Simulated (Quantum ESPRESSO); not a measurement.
# AlN, rock salt type, strained in the (001) plane: a series in biaxial strain in the plane, part 4 of 5

What law, if any, do the results for AlN, rock salt type, strained in the (001) plane follow against biaxial strain in the plane?

Quantum ESPRESSO 7.5; plane-wave DFT, PBE, GBRV ultrasoft pseudopotentials.

So far. Step 2 (Relaxing cell and ions of the reference):  The last row is no step: it is a fresh SCF in the final cell with a new plane-wave basis, -0 meV from the row before. Step 3 (Relaxing cell and ions, -4 %):  The last row is no step: it is a fresh SCF in the final cell with a new plane-wave basis, -1 meV from the row before.

The structure was built from a prototype and need not be the compound's stable phase.

## (6) Relaxing cell and ions, -3 %

File m1.relax.in:

```
&control
  prefix = 'm1.relax'
  outdir = './out'
  pseudo_dir = './pseudo'
  nstep = 40
  forc_conv_thr = 0.001
  calculation = 'vc-relax'
/
&system
  ibrav = 0
  nat = 4
  ntyp = 2
  ecutwfc = 50
  ecutrho = 250
  occupations = 'fixed'
/
&electrons
  conv_thr = 1e-10
  mixing_beta = 0.6
  electron_maxstep = 120
/
&ions
/
&cell
  cell_dofree = 'z'
  press_conv_thr = 0.3
/
ATOMIC_SPECIES
  Al  26.9815  al_pbe_v1.uspp.F.UPF
  N   14.0070  n_pbe_v1.2.uspp.F.UPF
CELL_PARAMETERS angstrom
  2.79544374981000 0.00000000000000 0.00000000000000
  0.00000000000000 2.79544374981000 0.00000000000000
  0.00000000000000 0.00000000000000 4.07545141600000
ATOMIC_POSITIONS crystal
  Al  0.000000000000 0.000000000000 0.000000000000
  N   0.500000000000 0.500000000000 0.000000000000
  Al  0.500000000000 0.500000000000 0.500000000000
  N   0.000000000000 0.000000000000 0.500000000000
K_POINTS automatic
  8 8 6 0 0 0
```

The run is started by

```console
> OMP_NUM_THREADS=1 mpirun -n 4 pw.x -nk 4 -in m1.relax.in > m1.relax.out
```

What it wrote:

```text
[banner, memory and clock lines left out]
Program PWSCF v.7.5 starts
[...]
Message from routine setup:
[...]
number of electrons       =        16.00
     number of Kohn-Sham states=            8
     kinetic-energy cutoff     =      50.0000  Ry
     charge density cutoff     =     250.0000  Ry
[...]
number of k points=    60
[...]
Dense  grid:    14319 G-vectors     FFT dimensions: (  27,  27,  40)
[...]
Starting wfcs are   16 randomized atomic wfcs
[...]
estimated scf accuracy    <       0.88977368 Ry
[...]
estimated scf accuracy    <       0.17474193 Ry
[...]
estimated scf accuracy    <       0.00913271 Ry
[...]
estimated scf accuracy    <       0.00691371 Ry
[...]
estimated scf accuracy    <       0.00038168 Ry
[...]
estimated scf accuracy    <       0.00024268 Ry
[...]
estimated scf accuracy    <       0.00009037 Ry
[...]
estimated scf accuracy    <       0.00001481 Ry
[...]
estimated scf accuracy    <       0.00000162 Ry
[...]
estimated scf accuracy    <          6.9E-09 Ry
[...]
estimated scf accuracy    <          4.1E-10 Ry
[...]
highest occupied level (ev):    11.8502
!    total energy              =     -54.04040652 Ry
     estimated scf accuracy    <          4.5E-11 Ry
[...]
one-electron contribution =       7.10145941 Ry
     hartree contribution      =       8.93376760 Ry
     xc contribution           =     -20.11502978 Ry
     ewald contribution        =     -49.96060375 Ry
     convergence has been achieved in  12 iterations
[...]
Total force =     0.000000     Total SCF correction =     0.000000
[...]
estimated scf accuracy    <       0.00018917 Ry
[...]
estimated scf accuracy    <       0.00001829 Ry
[...]
estimated scf accuracy    <       0.00000044 Ry
[...]
estimated scf accuracy    <       0.00000003 Ry
[...]
estimated scf accuracy    <       0.00000002 Ry
[...]
highest occupied level (ev):    11.6588
!    total energy              =     -54.04216432 Ry
     estimated scf accuracy    <          7.9E-11 Ry
[...]
one-electron contribution =       6.65486620 Ry
     hartree contribution      =       9.00982938 Ry
     xc contribution           =     -20.06498698 Ry
     ewald contribution        =     -49.64187292 Ry
     convergence has been achieved in   6 iterations
[...]
Total force =     0.000000     Total SCF correction =     0.000000
[...]
estimated scf accuracy    <       0.00002536 Ry
[...]
estimated scf accuracy    <       0.00000296 Ry
[...]
estimated scf accuracy    <       0.00000007 Ry
[...]
estimated scf accuracy    <          8.4E-09 Ry
[...]
estimated scf accuracy    <       0.00000001 Ry
[...]
estimated scf accuracy    <          2.6E-09 Ry
[...]
estimated scf accuracy    <          1.7E-10 Ry
[...]
estimated scf accuracy    <          3.0E-11 Ry
[...]
highest occupied level (ev):    11.5837
!    total energy              =     -54.04233662 Ry
     estimated scf accuracy    <          7.1E-13 Ry
[...]
one-electron contribution =       6.48051041 Ry
     hartree contribution      =       9.04090081 Ry
     xc contribution           =     -20.04642585 Ry
     ewald contribution        =     -49.51732199 Ry
     convergence has been achieved in   9 iterations
[...]
Total force =     0.000000     Total SCF correction =     0.000000
[...]
estimated scf accuracy    <       0.00000068 Ry
[...]
estimated scf accuracy    <       0.00000007 Ry
[...]
estimated scf accuracy    <          1.0E-09 Ry
[...]
estimated scf accuracy    <          9.8E-11 Ry
[...]
estimated scf accuracy    <          1.9E-11 Ry
[...]
highest occupied level (ev):    11.5714
!    total energy              =     -54.04234030 Ry
     estimated scf accuracy    <          3.1E-13 Ry
[...]
one-electron contribution =       6.45187791 Ry
     hartree contribution      =       9.04607187 Ry
     xc contribution           =     -20.04342696 Ry
     ewald contribution        =     -49.49686311 Ry
     convergence has been achieved in   6 iterations
[...]
Total force =     0.000000     Total SCF correction =     0.000000
[...]
number of electrons       =        16.00
     number of Kohn-Sham states=            8
     kinetic-energy cutoff     =      50.0000  Ry
     charge density cutoff     =     250.0000  Ry
[...]
number of k points=    60
[...]
Dense  grid:    14727 G-vectors     FFT dimensions: (  27,  27,  40)
[...]
Starting wfcs are   16 randomized atomic wfcs
[...]
estimated scf accuracy    <       0.85336205 Ry
[...]
estimated scf accuracy    <       0.16062052 Ry
[...]
estimated scf accuracy    <       0.00802437 Ry
[...]
estimated scf accuracy    <       0.00596958 Ry
[...]
estimated scf accuracy    <       0.00021547 Ry
[...]
estimated scf accuracy    <       0.00022404 Ry
[...]
estimated scf accuracy    <       0.00003419 Ry
[...]
estimated scf accuracy    <       0.00000782 Ry
[...]
estimated scf accuracy    <       0.00000002 Ry
[...]
estimated scf accuracy    <       0.00000009 Ry
[...]
estimated scf accuracy    <       0.00000005 Ry
[...]
estimated scf accuracy    <       0.00000001 Ry
[...]
estimated scf accuracy    <          3.9E-10 Ry
[...]
estimated scf accuracy    <          1.9E-12 Ry
[...]
estimated scf accuracy    <          1.2E-11 Ry
[...]
estimated scf accuracy    <          2.9E-11 Ry
[...]
highest occupied level (ev):    11.5712
!    total energy              =     -54.04240189 Ry
     estimated scf accuracy    <          9.6E-13 Ry
[...]
one-electron contribution =       6.45176068 Ry
     hartree contribution      =       9.04614519 Ry
     xc contribution           =     -20.04344466 Ry
     ewald contribution        =     -49.49686311 Ry
     convergence has been achieved in  17 iterations
[...]
Total force =     0.000000     Total SCF correction =     0.000000
[...]
```

Run time: 25 s. Hardware: 4 MPI ranks of Arm Neoverse N1, shared host; peak memory 0.23 GiB; 98 s of CPU time.

The steps of the relaxation:

```tsv
step	energy less that of the first step (eV)	largest force (eV/Å)	volume (Å³)
1	0.0000	0.0000	31.85
2	-0.0239	0.0000	32.42
3	-0.0263	0.0000	32.65
4	-0.0263	0.0000	32.68
5	-0.0271	0.0000	32.68
```

```tsv
conventional cell, symmetrised	before	after	change
a (Å)	2.795	2.795	+0.0 %
b (Å)	2.795	2.795	+0.0 %
c (Å)	4.075	4.182	+2.6 %
volume (Å³/atom)	7.96	8.17	+2.6 %
```

 The last row is no step: it is a fresh SCF in the final cell with a new plane-wave basis, -1 meV from the row before.

Read from the output:

- free energy: -735.2843 eV
- valence top, on the run's zero: 11.57 eV

## (7) Ground state, -3 %

File m1.scf.in:

```
&control
  prefix = 'm1.scf'
  outdir = './out'
  pseudo_dir = './pseudo'
  calculation = 'scf'
  tprnfor = .true.
/
&system
  ibrav = 0
  nat = 4
  ntyp = 2
  ecutwfc = 40
  ecutrho = 200
  occupations = 'fixed'
  nbnd = 12
/
&electrons
  conv_thr = 1e-09
  mixing_beta = 0.6
  electron_maxstep = 120
/
ATOMIC_SPECIES
  Al  26.9815  al_pbe_v1.uspp.F.UPF
  N   14.0070  n_pbe_v1.2.uspp.F.UPF
CELL_PARAMETERS angstrom
  2.79544375000000 0.00000000000000 0.00000000000000
  0.00000000000000 2.79544375000000 0.00000000000000
  0.00000000000000 0.00000000000000 4.18234460800000
ATOMIC_POSITIONS crystal
  Al  0.000000000000 0.000000000000 0.000000000000
  N   0.500000000000 0.500000000000 0.000000000000
  Al  0.500000000000 0.500000000000 0.500000000000
  N   0.000000000000 0.000000000000 0.500000000000
K_POINTS automatic
  8 8 6 0 0 0
```

The run is started by

```console
> OMP_NUM_THREADS=1 mpirun -n 4 pw.x -nk 4 -in m1.scf.in > m1.scf.out
```

What it wrote:

```text
[banner, memory and clock lines left out]
Program PWSCF v.7.5 starts
[...]
Message from routine setup:
[...]
number of electrons       =        16.00
     number of Kohn-Sham states=           12
     kinetic-energy cutoff     =      40.0000  Ry
     charge density cutoff     =     200.0000  Ry
[...]
number of k points=    60
[...]
Dense  grid:    10567 G-vectors     FFT dimensions: (  24,  24,  36)
[...]
Starting wfcs are   16 randomized atomic wfcs
[...]
estimated scf accuracy    <       0.87375512 Ry
[...]
estimated scf accuracy    <       0.21059745 Ry
[...]
estimated scf accuracy    <       0.00481062 Ry
[...]
estimated scf accuracy    <       0.00230914 Ry
[...]
estimated scf accuracy    <       0.00001312 Ry
[...]
estimated scf accuracy    <       0.00000184 Ry
[...]
estimated scf accuracy    <       0.00000090 Ry
[...]
estimated scf accuracy    <       0.00000013 Ry
[...]
estimated scf accuracy    <          8.1E-09 Ry
[...]
highest occupied, lowest unoccupied level (ev):    11.5717   15.8564
!    total energy              =     -54.04208512 Ry
     estimated scf accuracy    <          3.6E-10 Ry
[...]
one-electron contribution =       6.45229066 Ry
     hartree contribution      =       9.04586188 Ry
     xc contribution           =     -20.04337453 Ry
     ewald contribution        =     -49.49686312 Ry
     convergence has been achieved in  10 iterations
[...]
Total force =     0.000000     Total SCF correction =     0.000000
[...]
```

The job ended after 5.3 s (4 MPI ranks; peak memory 0.2 GiB).

This step gave:

```
free energy                          : -735.2800 eV
conduction bottom, on the run's zero : 15.86 eV
gap by band count                    : 4.285 eV
```

## (8) Complex band structure, -3 %

File m1.cbs.in:

```
&inputcond
  outdir = './out'
  prefixl = 'm1.scf'
  band_file = 'm1.cbs'
  ikind = 0
  ewind = 4.0
  epsproj = 1e-05
  nz1 = 7
  energy0 = 7.05
  denergy = -0.15
/
3
  0.00000000 0.00000000 1.00000000
  0.50000000 0.00000000 1.00000000
  0.50000000 0.50000000 1.00000000
55
```

The run is started by

```console
> OMP_NUM_THREADS=1 mpirun -n 4 pwcond.x -in m1.cbs.in > m1.cbs.out
```

What it wrote:

```text
[banner, memory and clock lines left out]
Program PWCOND v.7.5 starts
[citation notice left out]

[...]
./out/m1.scf.save/

     IMPORTANT: XC functional enforced from input :
     Exchange-correlation= PBE
                           (   1   4   3   4   0   0   0)
     Any further DFT definition will be discarded
     Please, verify this is what you really want

     Reading collected, re-writing distributed wavefunctions

===== INPUT FILE containing the left lead =====

     GEOMETRY:

     lattice parameter (alat)  =       5.2826  a.u.
[...]
-0.2523530   0.0000000   6.9000000
  -0.4094636   0.0000000   6.9000000
  -0.4231157   0.0000000   6.9000000
[... further energies and points left out ...]
---  E-Ef =   -0.9000000  k =    0.5000000   0.5000000
---  ie =         54  ik =          3
 Nchannels of the left tip =            0
 Right moving states:
   k1(2pi/a)   k2(2pi/a)   E-Ef (eV)
 Left moving states:
   k1(2pi/a)   k2(2pi/a)   E-Ef (eV)

---  E-Ef =   -1.0500000  k =    0.5000000   0.5000000
---  ie =         55  ik =          3
 Nchannels of the left tip =            0
 Right moving states:
   k1(2pi/a)   k2(2pi/a)   E-Ef (eV)
 Left moving states:
   k1(2pi/a)   k2(2pi/a)   E-Ef (eV)

[...]
```

Wall time 30 s (4 MPI ranks); peak memory 0.18 GiB; 2 min of CPU time.

K across = (0, 0) in the cell's reciprocal vectors; values within 0.0025 1/Å of each other count once, columns are sorted by size at each energy, a dash where no further value was kept. Table of Im kz of the slowest decaying states by energy, zero at the highest filled level of the SCF mesh:

```tsv
energy (eV)	decay 1 (Å⁻¹)	decay 2 (Å⁻¹)	decay 3 (Å⁻¹)
-1.050	0.99	1.34	2.35
-0.450	0.938	1.27	2.31
0.000	0.019	0.304	0.897
0.450	0.178	0.431	0.854
1.050	0.255	0.534	0.795
1.500	0.289	0.586	0.747
1.950	0.31	0.625	0.696
2.550	0.324	0.621	0.663
3.000	0.324	0.559	0.683
3.450	0.316	0.487	0.698
4.050	0.29	0.371	0.629
4.500	0.248	0.256	0.521
4.950	0.203	0.382	0.716
5.550	0.712	1.92	1.95
6.000	0.706	1.89	1.92
6.450	0.696	1.86	1.90
7.050	0.68	1.81	1.86
```

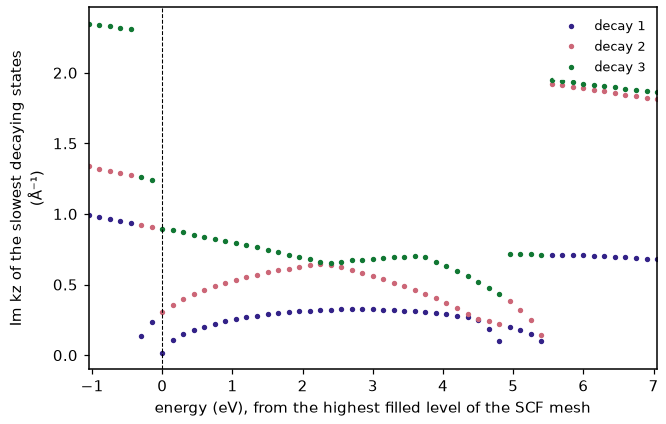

Im kz of the slowest decaying states, plotted against energy.

## (9) Relaxing cell and ions, 3 %

File m7.relax.in:

```
&control
  prefix = 'm7.relax'
  outdir = './out'
  pseudo_dir = './pseudo'
  nstep = 40
  forc_conv_thr = 0.001
  calculation = 'vc-relax'
/
&system
  ibrav = 0
  nat = 4
  ntyp = 2
  ecutwfc = 50
  ecutrho = 250
  occupations = 'fixed'
/
&electrons
  conv_thr = 1e-10
  mixing_beta = 0.6
  electron_maxstep = 120
/
&ions
/
&cell
  cell_dofree = 'z'
  press_conv_thr = 0.3
/
ATOMIC_SPECIES
  Al  26.9815  al_pbe_v1.uspp.F.UPF
  N   14.0070  n_pbe_v1.2.uspp.F.UPF
CELL_PARAMETERS angstrom
  2.96835779619000 0.00000000000000 0.00000000000000
  0.00000000000000 2.96835779619000 0.00000000000000
  0.00000000000000 0.00000000000000 4.07545141600000
ATOMIC_POSITIONS crystal
  Al  0.000000000000 0.000000000000 0.000000000000
  N   0.500000000000 0.500000000000 0.000000000000
  Al  0.500000000000 0.500000000000 0.500000000000
  N   0.000000000000 0.000000000000 0.500000000000
K_POINTS automatic
  8 8 6 0 0 0
```

The run is started by

```console
> OMP_NUM_THREADS=1 mpirun -n 4 pw.x -nk 4 -in m7.relax.in > m7.relax.out
```

What it wrote:

```text
[banner, memory and clock lines left out]
Program PWSCF v.7.5 starts
[...]
Message from routine setup:
[...]
number of electrons       =        16.00
     number of Kohn-Sham states=            8
     kinetic-energy cutoff     =      50.0000  Ry
     charge density cutoff     =     250.0000  Ry
[...]
number of k points=    60
[...]
Dense  grid:    16155 G-vectors     FFT dimensions: (  30,  30,  40)
[...]
Starting wfcs are   16 randomized atomic wfcs
[...]
estimated scf accuracy    <       0.88419595 Ry
[...]
estimated scf accuracy    <       0.23938691 Ry
[...]
estimated scf accuracy    <       0.01129591 Ry
[...]
estimated scf accuracy    <       0.00965841 Ry
[...]
estimated scf accuracy    <       0.00074416 Ry
[...]
estimated scf accuracy    <       0.00000810 Ry
[...]
estimated scf accuracy    <       0.00009917 Ry
[...]
estimated scf accuracy    <       0.00002491 Ry
[...]
estimated scf accuracy    <       0.00000197 Ry
[...]
estimated scf accuracy    <          2.2E-09 Ry
[...]
estimated scf accuracy    <          3.1E-09 Ry
[...]
estimated scf accuracy    <       0.00000001 Ry
[...]
estimated scf accuracy    <          9.4E-09 Ry
[...]
estimated scf accuracy    <          3.2E-09 Ry
[...]
estimated scf accuracy    <          6.0E-10 Ry
[...]
highest occupied level (ev):    10.1235
!    total energy              =     -54.04245863 Ry
     estimated scf accuracy    <          1.2E-11 Ry
[...]
one-electron contribution =       4.36871035 Ry
     hartree contribution      =       9.35320178 Ry
     xc contribution           =     -19.76252760 Ry
     ewald contribution        =     -48.00184317 Ry
     convergence has been achieved in  16 iterations
[...]
Total force =     0.000000     Total SCF correction =     0.000000
[...]
estimated scf accuracy    <       0.00019087 Ry
[...]
estimated scf accuracy    <       0.00002348 Ry
[...]
estimated scf accuracy    <       0.00000165 Ry
[...]
estimated scf accuracy    <       0.00000012 Ry
[...]
estimated scf accuracy    <       0.00000009 Ry
[...]
estimated scf accuracy    <          2.8E-09 Ry
[...]
estimated scf accuracy    <          9.2E-10 Ry
[...]
estimated scf accuracy    <          3.6E-10 Ry
[...]
highest occupied level (ev):    10.3729
!    total energy              =     -54.04407059 Ry
     estimated scf accuracy    <          7.2E-11 Ry
[...]
one-electron contribution =       4.69957479 Ry
     hartree contribution      =       9.30844221 Ry
     xc contribution           =     -19.81147420 Ry
     ewald contribution        =     -48.24061339 Ry
     convergence has been achieved in   9 iterations
[...]
Total force =     0.000000     Total SCF correction =     0.000000
[...]
estimated scf accuracy    <       0.00003721 Ry
[...]
estimated scf accuracy    <       0.00000538 Ry
[...]
estimated scf accuracy    <       0.00000043 Ry
[...]
estimated scf accuracy    <       0.00000004 Ry
[...]
estimated scf accuracy    <       0.00000002 Ry
[...]
estimated scf accuracy    <          8.1E-10 Ry
[...]
estimated scf accuracy    <          1.5E-10 Ry
[...]
estimated scf accuracy    <          4.6E-11 Ry
[...]
estimated scf accuracy    <          2.1E-12 Ry
[...]
highest occupied level (ev):    10.4806
!    total energy              =     -54.04420463 Ry
     estimated scf accuracy    <          2.1E-15 Ry
[...]
one-electron contribution =       4.83961846 Ry
     hartree contribution      =       9.29069645 Ry
     xc contribution           =     -19.83316846 Ry
     ewald contribution        =     -48.34135108 Ry
     convergence has been achieved in  10 iterations
[...]
Total force =     0.000000     Total SCF correction =     0.000000
[...]
estimated scf accuracy    <       0.00000067 Ry
[...]
estimated scf accuracy    <       0.00000009 Ry
[...]
estimated scf accuracy    <          6.1E-09 Ry
[...]
estimated scf accuracy    <          5.1E-10 Ry
[...]
estimated scf accuracy    <          2.8E-10 Ry
[...]
estimated scf accuracy    <          1.3E-11 Ry
[...]
estimated scf accuracy    <          2.4E-12 Ry
[...]
estimated scf accuracy    <          1.2E-12 Ry
[...]
highest occupied level (ev):    10.4665
!    total energy              =     -54.04420753 Ry
     estimated scf accuracy    <          2.3E-13 Ry
[...]
one-electron contribution =       4.82139995 Ry
     hartree contribution      =       9.29295621 Ry
     xc contribution           =     -19.83030929 Ry
     ewald contribution        =     -48.32825440 Ry
     convergence has been achieved in   9 iterations
[...]
Total force =     0.000000     Total SCF correction =     0.000000
[...]
number of electrons       =        16.00
     number of Kohn-Sham states=            8
     kinetic-energy cutoff     =      50.0000  Ry
     charge density cutoff     =     250.0000  Ry
[...]
number of k points=    60
[...]
Dense  grid:    15817 G-vectors     FFT dimensions: (  30,  30,  40)
[...]
Starting wfcs are   16 randomized atomic wfcs
[...]
estimated scf accuracy    <       0.84683546 Ry
[...]
estimated scf accuracy    <       0.19484181 Ry
[...]
estimated scf accuracy    <       0.00899494 Ry
[...]
estimated scf accuracy    <       0.00726376 Ry
[...]
estimated scf accuracy    <       0.00033028 Ry
[...]
estimated scf accuracy    <       0.00037640 Ry
[...]
estimated scf accuracy    <       0.00005631 Ry
[...]
estimated scf accuracy    <       0.00001379 Ry
[...]
estimated scf accuracy    <       0.00000050 Ry
[...]
estimated scf accuracy    <       0.00000001 Ry
[...]
estimated scf accuracy    <       0.00000001 Ry
[...]
estimated scf accuracy    <          1.7E-10 Ry
[...]
estimated scf accuracy    <          1.1E-10 Ry
[...]
estimated scf accuracy    <          4.4E-12 Ry
[...]
highest occupied level (ev):    10.4666
!    total energy              =     -54.04414931 Ry
     estimated scf accuracy    <          3.9E-13 Ry
[...]
one-electron contribution =       4.82151002 Ry
     hartree contribution      =       9.29288881 Ry
     xc contribution           =     -19.83029374 Ry
     ewald contribution        =     -48.32825440 Ry
     convergence has been achieved in  15 iterations
[...]
Total force =     0.000000     Total SCF correction =     0.000000
[...]
```

Wall time 28 s (4 MPI ranks); peak memory 0.23 GiB.

Step by step:

```tsv
step	energy less that of the first step (eV)	largest force (eV/Å)	volume (Å³)
1	0.0000	0.0000	35.91
2	-0.0219	0.0000	35.34
3	-0.0238	0.0000	35.10
4	-0.0238	0.0000	35.13
5	-0.0230	0.0000	35.13
```

```tsv
conventional cell, symmetrised	before	after	change
a (Å)	2.968	2.968	-0.0 %
b (Å)	2.968	2.968	-0.0 %
c (Å)	4.075	3.987	-2.2 %
volume (Å³/atom)	8.98	8.78	-2.2 %
```

Final coordinates:

```xyz
4
Lattice="2.9684 0.0000 0.0000 0.0000 2.9684 0.0000 0.0000 0.0000 3.9869" Properties=species:S:1:pos:R:3 pbc="T T T"
Al    0.0000    0.0000    0.0000
N     1.4842    1.4842    0.0000
Al    1.4842    1.4842    1.9935
N     0.0000    0.0000    1.9935
```

 The last row is no step: it is a fresh SCF in the final cell with a new plane-wave basis, +1 meV from the row before.

This step gave:

```
free energy                    : -735.3081 eV
valence top, on the run's zero : 10.47 eV
```

(Continued in part 5 of 5.)

[Logs are printed without paths, hosts, clocks, repeated set-up lines and the standing remarks that a program may print on its own settings, such as how far it seeks lower states.]

[Hosts, paths, dates, database ids (printed as entryN), source tags and the programs' standing remarks are cut or masked in the printed files.]

[Maps of the electrostatic potential energy from the unnamed code leave out the sawtooth potential of an applied field or a dipole correction, so their vacuum need not be flat; planar profiles and work functions include it.]
